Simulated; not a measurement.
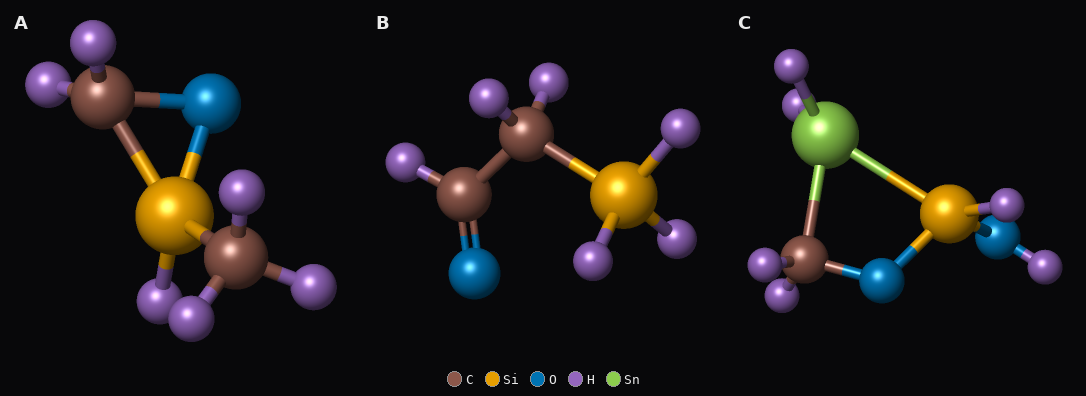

Figure made from data computed with an electronic-structure code.

### Which panel belongs to which SMILES?
(1) C[Si@H]1CO1
(2) O[Si@@H]1O[CH2][SnH2]1
(3) O=CC[SiH3]

A is (1), B is (3), C is (2).

Run times: 3 timed runs behind this (inputs of 10 to 11 atoms) took 23 to 43 s of wall time each, on 2 to 4 threads of Arm Neoverse V1 or Arm Neoverse V2. The hosts were shared with other jobs. The program was a development build.
